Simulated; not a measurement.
**La$_{3}$InN: single-point calculation**

- system: La$_{3}$InN (Pm-3m, 20 atoms in the cell)
- method: DFT PBE, scalar-relativistic, plane waves, PAW, no spin polarisation

The structure was built on a prototype by a generator; it need not be a known phase. It belongs to a series of runs on one base structure; here: all 12 sites taken by La.

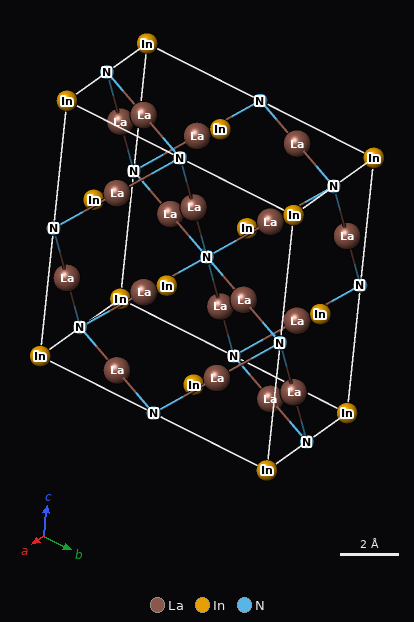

Figure 1. The structure as given in the input (ball-and-stick view of the cell of the calculation, seen slightly off an axis). An atom can appear more than once, as a periodic image.

Summary

```csv
quantity,value
outcome,converged
space group (tolerance 0.01 Å),Pm-3m (221)
electrons treated,204
free energy,−98946.0068 eV
Fermi energy,11.425 eV
gap on the k-point mesh,none (metallic)
pressure,−0.18 GPa
largest force (length of the vector),under 0.001 eV/Å
hardware,"8 threads of Arm Neoverse V1, 24 GiB of memory available, shared host"
wall time,5.9 s (CPU time 44 s)
peak memory,3.1 GiB
```

The input
```yaml
crystal:
  lattice:
    - [-5.1421333196, 5.1421333196, 5.1421333196]
    - [5.1421333196, -5.1421333196, 5.1421333196]
    - [5.1421333196, 5.1421333196, -5.1421333196]
  atoms:
    - { symbol: La, position: [0.5, 0.75, 0.75] }
    - { symbol: La, position: [0.0, 0.25, 0.75] }
    - { symbol: La, position: [0.0, 0.75, 0.25] }
    - { symbol: La, position: [0.5, 0.25, 0.25] }
    - { symbol: La, position: [0.75, 0.5, 0.75] }
    - { symbol: La, position: [0.25, 0.0, 0.75] }
    - { symbol: La, position: [0.25, 0.5, 0.25] }
    - { symbol: La, position: [0.75, 0.0, 0.25] }
    - { symbol: La, position: [0.25, 0.25, 0.5] }
    - { symbol: La, position: [0.75, 0.75, 0.5] }
    - { symbol: La, position: [0.75, 0.25, 0.0] }
    - { symbol: La, position: [0.25, 0.75, 0.0] }
    - { symbol: In, position: [0.0, 0.0, 0.0] }
    - { symbol: In, position: [0.5, 0.5, 0.0] }
    - { symbol: In, position: [0.5, 0.0, 0.5] }
    - { symbol: In, position: [0.0, 0.5, 0.5] }
    - { symbol: "N", position: [0.5, 0.5, 0.5] }
    - { symbol: "N", position: [0.0, 0.0, 0.5] }
    - { symbol: "N", position: [0.0, 0.5, 0.0] }
    - { symbol: "N", position: [0.5, 0.0, 0.0] }
basis:
  ecutwfc: 420
kpoints:
  mp_grid: { grid: [4, 4, 4] }
hamiltonian:
  xc: pbe
scf:
  occupations: { method: gaussian, width: 0.05 }
output:
  forces: true
  stress: true
  eigenvalues: true
```

Launch command:
```bash
dft run input.yaml --threads 8 --pin off --max-ram 14336MiB --backend cpu --events-out ev --progress --plain --runs-dir out
```

What the program printed
```
Engine: dft, aarch64-unknown-linux-gnu
Pseudopotentials: kind: paw
Pseudopotential: La, paw, valence charge 11, recommended cutoff 420 eV (normal), La.paw
Pseudopotential: In, paw, valence charge 13, recommended cutoff 420 eV (normal), In.paw
Pseudopotential: N, paw, valence charge 5, recommended cutoff 420 eV (normal), N.paw
Functional definition: PBE
  parameter kappa = 0.804
  parameter beta = 0.06672455060314922
  exchange = pbe_x(kappa = kappa, mu = beta*pi^2/3)
  correlation = pbe_c(beta = beta)
Crystal: 20 atoms, lattice volume = 543.864 Å³
Basis set: ecut = 420 eV, 10641 PW (Γ), exchange–correlation on 120×120×120 points (8 copies of the dense FFT grid, shifted against one another)
Bands: 123, of which v1, the nominal top of the filled ones, is band 102 counted from 1 (101 counted from 0)
Symmetry: 192 space group operations
Space group: Pm-3m (ITA 221), of the structure as read, at distance tolerance 8.2e-5 Å
k-points: 8 of 64
Non-local potential: La, projectors of the file, l = 0: 3, l = 1: 2, l = 2: 2, l = 3: 3
Non-local potential: In, projectors of the file, l = 0: 2, l = 1: 2, l = 2: 2, l = 3: 2
Non-local potential: N, projectors of the file, l = 0: 2, l = 1: 2, l = 2: 1
PAW form: soft (Blöchl's): semilocal exchange-correlation on the pseudo side does not see the compensation charge
PAW one-centre angular grid: La, 590 points (default); XC on 64 Gauss nodes
PAW one-centre angular grid: In, 590 points (default); XC on 64 Gauss nodes
PAW one-centre angular grid: N, 110 points (default); XC on 64 Gauss nodes
Initial density: superposition of atomic densities (neutral atoms: chi_scale 0, normalization atom), corrected by the library's trained network
Initial wavefunctions: pseudopotential atomic-orbital guess
Functional: x = pbe(κ = 0.804, μ = 0.2195149727645171), c = pbe(β = 0.06672455060314922)
SCF iter   1: F=—  HF=-98946.024578 eV  |F-HF|=—  |Δ(HF+E_count)|=         —  Δρ=2.15e-3  dr2=4.36e-2  ethr=1.77e-3  ⟨swp⟩=6.8  Hψ=4296  notcnv=0
preconditioner: auto → Resta (q_TF=auto, 2.317 Å⁻¹)  ε∞=4.2  [insulator: Δε(μ)=0.110 eV  Ē_g=11.990 eV  σ=0.050 eV  W_gap=0.65  n_scr=134 (ndim 8)  ℏωp=21.4 eV  f_vac=0.000  D(μ)=6.53/eV (n_scr^D=18)  ε∞_Penn≈4.2]
SCF iter   2: F=—  HF=-98946.005620 eV  |F-HF|=—  |Δ(HF+E_count)|=   1.90e-2  Δρ=1.23e-3  dr2=8.26e-3  ethr=2.14e-5  ⟨swp⟩=2.1  Hψ=2019  notcnv=0  defer=93
SCF iter   3: F=—  HF=-98946.006998 eV  |F-HF|=—  |Δ(HF+E_count)|=   1.38e-3  Δρ=5.19e-4  dr2=1.47e-3  ethr=4.05e-6  ⟨swp⟩=2.0  Hψ=1315  notcnv=0  defer=53
automatic band count: iteration 3 solves 118 bands in place of 123: the levels show a gap, and the empty bands left out lie too high to hold charge; the band table lists the bands solved (type scf.n_extra_bands for more)
SCF iter   4: F=—  HF=-98946.007299 eV  |F-HF|=—  |Δ(HF+E_count)|=   3.01e-4  Δρ=2.81e-4  dr2=5.22e-4  ethr=7.19e-7  ⟨swp⟩=2.0  Hψ=1146  notcnv=0  defer=53
SCF iter   5: F=—  HF=-98946.007232 eV  |F-HF|=—  |Δ(HF+E_count)|=   6.71e-5  Δρ=1.02e-4  dr2=6.85e-5  ethr=2.56e-7  ⟨swp⟩=2.0  Hψ=1122  notcnv=0  defer=53
SCF iter   6: F=—  HF=-98946.006818 eV  |F-HF|=—  |Δ(HF+E_count)|=   4.13e-4  Δρ=2.34e-5  dr2=3.74e-6  ethr=3.36e-8  ⟨swp⟩=2.0  Hψ=1108  notcnv=0  defer=53
SCF iter   7: F=-98946.006819 eV  HF=-98946.006819 eV  |F-HF|=6.26e-9  |Δ(HF+E_count)|=   4.72e-7  Δρ=3.52e-6  dr2=7.32e-8  ethr=4.90e-11  ⟨swp⟩=11.2  Hψ=5057  notcnv=0
SCF 1 converged in 7 iterations: F = -98946.006819 eV  dr2 = 7.32e-8
  greatest PAW one-centre occupation: 0.979 electrons in one spin orbital (limit 2), on the In atom at site 15 (counted from 0), in its partial waves of l = 2
SCF converged after 7 iterations
Free energy (F): -98946.006819 eV
Harris-Foulkes:  -98946.006819 eV  (|F-HF|=6.26e-9)
Internal energy: -98946.000212 eV  (E = F + TS)
E sigma→0 (E₀):  -98946.003516 eV
Entropy (-TS):   -0.006606 eV (-0.330 meV/atom)
Fermi energy:    11.424829 eV
--- Per-component energies (eV) ---
  E_band       = -414.954585
  E_kinetic    = 3799.120455
  E_local      = -9234.682178  (includes V_loc(G=0)·N_el)
  E_nonlocal   = 2790.809888
  E_hartree    = 3377.138895
  E_xc         = -2778.445372
  E_vxc        = -2479.925634  (∫ρ·V_xc dr)
  E_paw        = -82119.836418  (= ΣΔE_a)
  E_vpaw       = -2044.546423  (= ΣTr[D̂ρ^β])
  E_aug_tail   = 0.000460  (compensation charges beyond the density's cutoff)
  E_ewald      = -14780.105942
  E_smearing   = -0.006606  (= −TS)
  E_closure    = 0.000000  (closes the sum)
  Σ components = -98946.006819   (vs F -98946.006819, Δ=0.00e0)
--- Forces (eV/Å), atoms counted from 1 ---
  atom   1  La     0.00000000     0.00000000    -0.00000000
  atom   2  La    -0.00000000     0.00000000    -0.00000000
  atom   3  La     0.00000000     0.00000000    -0.00000000
  atom   4  La     0.00000000     0.00000000    -0.00000000
  atom   5  La    -0.00000000     0.00000000     0.00000000
  atom   6  La    -0.00000000     0.00000000     0.00000000
  atom   7  La     0.00000000    -0.00000000    -0.00000000
  atom   8  La     0.00000000     0.00000000    -0.00000000
  atom   9  La     0.00000000     0.00000000     0.00000000
  atom  10  La    -0.00000000    -0.00000000    -0.00000000
  atom  11  La    -0.00000000     0.00000000    -0.00000000
  atom  12  La    -0.00000000     0.00000000     0.00000000
  atom  13  In     0.00000000    -0.00000000     0.00000000
  atom  14  In     0.00000000    -0.00000000     0.00000000
  atom  15  In     0.00000000     0.00000000     0.00000000
  atom  16  In     0.00000000    -0.00000000     0.00000000
  atom  17  N      0.00000000    -0.00000000     0.00000000
  atom  18  N      0.00000000    -0.00000000     0.00000000
  atom  19  N      0.00000000    -0.00000000    -0.00000000
  atom  20  N      0.00000000     0.00000000     0.00000000
  max |Σ_I F_I| component: 5.28e-26 eV/Å
--- Stress (GPa, compression-positive) ---
       -0.184337       0.000000       0.000000
       -0.000000      -0.184337      -0.000000
       -0.000000       0.000000      -0.184337
  P = ⅓ Tr σ = -0.1843 GPa (-1.843 kbar)
--- Band table (eV; the first three rows and the last of 8) ---
  k-point 0: bands = ["-21.3318", "-21.1363", "-21.1363", "-21.1363", "-21.1332", "-21.1332", "-21.1332", "-21.1332", "-21.1332", "-21.1332", "-21.0375", "-21.0375", "-6.2985", "-6.2985", "-6.2985", "-5.6232", "-5.6232", "-5.6232", "-5.4889", "-5.4889", "-5.4889", "-5.0494", "-5.0494", "-5.0494", "-4.9699", "-4.9699", "-4.9699", "-4.9699", "-4.9699", "-4.9699", "-4.9467", "-4.9467", "-4.9467", "-4.9467", "-4.9467", "-4.9467", "-4.8024", "-4.8024", "-4.8024", "-4.4157", "-4.4157", "-4.4157", "-4.4032", "-4.4032", "-4.4032", "-4.3531", "-4.3531", "-4.3531", "-2.3082", "-2.3082", "-2.3082", "-2.3058", "-2.3058", "-2.3058", "-2.2969", "-2.2969", "-2.2813", "-2.2813", "-2.2813", "-2.2792", "-2.2792", "-2.2792", "-2.2792", "-2.2792", "-2.2792", "-2.2743", "-2.2743", "-2.2743", "-2.1555", "-0.2825", "-0.2825", "-0.2825", "5.6719", "6.8428", "6.8428", "6.8428", "7.6542", "7.6542", "7.6542", "7.6542", "7.6542", "7.6542", "9.3943", "9.3943", "9.3943", "9.9136", "9.9136", "9.9136", "10.1061", "10.1061", "10.1061", "10.1508", "10.1508", "10.1508", "10.1508", "10.1508", "10.1508", "10.5803", "10.5803", "10.6642", "10.6642", "10.6642", "12.2308", "12.2308", "12.2308", "12.5046", "12.5046", "12.5046", "12.5046", "12.5046", "12.5046", "12.5227", "12.5227", "12.5227", "12.5227", "12.5227", "12.5227", "12.9021"]
  k-point 1: bands = ["-21.3125", "-21.1963", "-21.1697", "-21.1697", "-21.1333", "-21.1333", "-21.1194", "-21.0993", "-21.0993", "-21.0881", "-21.0518", "-21.0424", "-6.3649", "-6.3649", "-6.1766", "-5.6935", "-5.5754", "-5.5044", "-5.4491", "-5.4491", "-5.4119", "-5.2397", "-5.1651", "-5.1651", "-5.1573", "-5.1573", "-5.0250", "-4.9746", "-4.9746", "-4.9499", "-4.9261", "-4.8719", "-4.8242", "-4.7772", "-4.7607", "-4.7546", "-4.7546", "-4.6898", "-4.6898", "-4.6483", "-4.5115", "-4.4539", "-4.4539", "-4.4465", "-4.4013", "-4.3815", "-4.3815", "-4.3776", "-2.3042", "-2.3037", "-2.3026", "-2.3020", "-2.3020", "-2.3003", "-2.2931", "-2.2899", "-2.2881", "-2.2881", "-2.2837", "-2.2832", "-2.2831", "-2.2831", "-2.2804", "-2.2804", "-2.2798", "-2.2772", "-2.2757", "-2.2757", "-1.8092", "-0.5260", "-0.3281", "-0.3281", "5.8829", "6.7211", "6.7211", "6.7589", "7.6494", "7.6494", "7.8687", "7.8687", "7.9443", "7.9797", "9.0723", "9.0723", "9.4444", "9.4948", "9.5675", "9.7796", "9.9272", "10.0651", "10.0651", "10.1186", "10.1186", "10.1985", "10.2574", "10.4730", "10.5910", "10.5910", "10.6093", "10.7334", "10.8200", "10.8703", "11.9403", "11.9555", "12.0881", "12.1277", "12.1956", "12.2227", "12.2227", "12.2696", "12.2696", "12.4338", "12.5277", "12.5277", "12.5737", "12.5981", "12.5981", "12.8407"]
  k-point 2: bands = ["-21.2616", "-21.2616", "-21.1840", "-21.1840", "-21.1333", "-21.1333", "-21.0858", "-21.0858", "-21.0845", "-21.0845", "-21.0583", "-21.0583", "-6.4250", "-6.4250", "-5.9059", "-5.9059", "-5.4398", "-5.4398", "-5.3642", "-5.3642", "-5.2961", "-5.2961", "-5.2314", "-5.2314", "-5.2267", "-5.2267", "-5.1648", "-5.1648", "-4.9282", "-4.9282", "-4.8760", "-4.8760", "-4.8758", "-4.8758", "-4.6881", "-4.6881", "-4.6103", "-4.6103", "-4.5712", "-4.5712", "-4.5381", "-4.5381", "-4.4942", "-4.4942", "-4.4588", "-4.4588", "-4.3934", "-4.3934", "-2.2982", "-2.2982", "-2.2974", "-2.2974", "-2.2943", "-2.2943", "-2.2941", "-2.2941", "-2.2931", "-2.2931", "-2.2911", "-2.2911", "-2.2848", "-2.2848", "-2.2794", "-2.2794", "-2.2783", "-2.2783", "-2.2769", "-2.2769", "-1.1280", "-1.1280", "-0.3746", "-0.3746", "6.3768", "6.3768", "6.6149", "6.6149", "7.6443", "7.6443", "8.3719", "8.3719", "8.4684", "8.4684", "8.6701", "8.6701", "8.7643", "8.7643", "9.5785", "9.5785", "9.9889", "9.9889", "10.0617", "10.0617", "10.1079", "10.1079", "10.3103", "10.3103", "10.6045", "10.6045", "11.1970", "11.1970", "11.2759", "11.2759", "11.4289", "11.4289", "11.9385", "11.9385", "12.0678", "12.0678", "12.1256", "12.1256", "12.5580", "12.5580", "12.6046", "12.6046", "12.6229", "12.6229", "12.6688", "12.6688"]
  k-point 7: bands = ["-21.2353", "-21.2353", "-21.2353", "-21.1349", "-21.1349", "-21.1349", "-21.1318", "-21.1318", "-21.1318", "-21.0364", "-21.0364", "-21.0364", "-6.9156", "-5.5352", "-5.5352", "-5.5352", "-5.4682", "-5.4682", "-5.4682", "-5.4162", "-5.4162", "-5.4162", "-5.4162", "-5.4162", "-5.4162", "-5.1095", "-5.1095", "-5.1095", "-4.9372", "-4.9372", "-4.9372", "-4.9372", "-4.9372", "-4.9372", "-4.8558", "-4.8558", "-4.8558", "-4.5338", "-4.5338", "-4.5338", "-4.5338", "-4.5338", "-4.5338", "-4.4077", "-4.4077", "-4.4077", "-4.3498", "-4.3498", "-2.3078", "-2.3078", "-2.3078", "-2.3073", "-2.3073", "-2.3073", "-2.2874", "-2.2874", "-2.2874", "-2.2846", "-2.2846", "-2.2793", "-2.2793", "-2.2793", "-2.2793", "-2.2793", "-2.2793", "-2.2738", "-2.2738", "-2.2738", "-1.0109", "-1.0109", "-1.0109", "0.2922", "6.1926", "6.6581", "6.6581", "6.6581", "7.3276", "7.3276", "7.3276", "7.9768", "7.9768", "7.9768", "8.9830", "8.9830", "8.9830", "9.6699", "9.6699", "9.6699", "9.6699", "9.6699", "9.6699", "10.7275", "10.7275", "10.7275", "10.7275", "10.7275", "10.7275", "10.9660", "10.9660", "10.9660", "11.6262", "11.6262", "11.6262", "12.0103", "12.0103", "12.0103", "12.2355", "12.2355", "12.2355", "12.5474", "12.5474", "12.5474", "12.8138", "12.8138", "12.8138", "12.8614", "12.8614", "12.8614"]
```

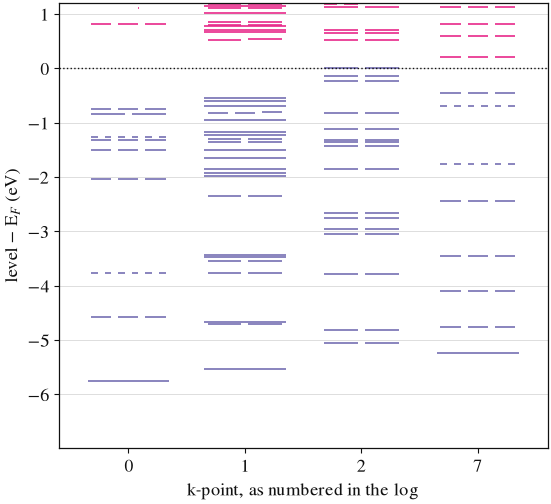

Figure 2. Kohn–Sham levels near the Fermi level (dotted) at the few k-points that the log prints; levels within 0.02 eV of each other stand side by side. The system is metallic on the full mesh.
